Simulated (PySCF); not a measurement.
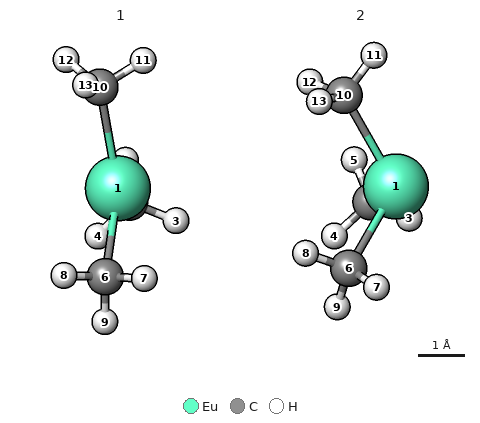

Two geometries of C₃H₉Eu, drawn at one scale. One is the start of a relaxation, the other its converged end. A ball-and-stick model, seen from a free direction.

Level of theory: RKS TPSS, Eu lcecp-1-SVP with ECP52, C def2-SVP, H def2-SVP; non-relativistic Hamiltonian with scalar-relativistic core potentials; density fitting in PySCF. (symmetry kept (C3))

Q: Which of the two is the end point?

A: Structure 2 is the relaxed one. The start is a saddle point found before, displaced along its imaginary mode. The energy falls by 0.165 eV in 15 geometry steps. Largest force component: 0.28 eV/Å at the start, 0.021 eV/Å at the end. The atom that moves furthest after the best rigid fit is the Eu atom (0.85 Å). By element the largest moves are Eu 0.85 Å, H 0.57 Å, C 0.22 Å. Among the contacts that change: C–Eu 2.448 → 2.419 Å, C–H 1.128 → 1.114 Å. Among the angles between lasting bonds that change: C–Eu–C 119.7° → 106.2°, Eu–C–H 108.7° → 114.7°, Eu–C–H 116.0° → 111.9°.

The PySCF run behind this (13 atoms in its input) took 2.2 min of wall time on 2 threads of Intel Xeon 6975P-C (Granite Rapids). The host was shared, so the time is rough.
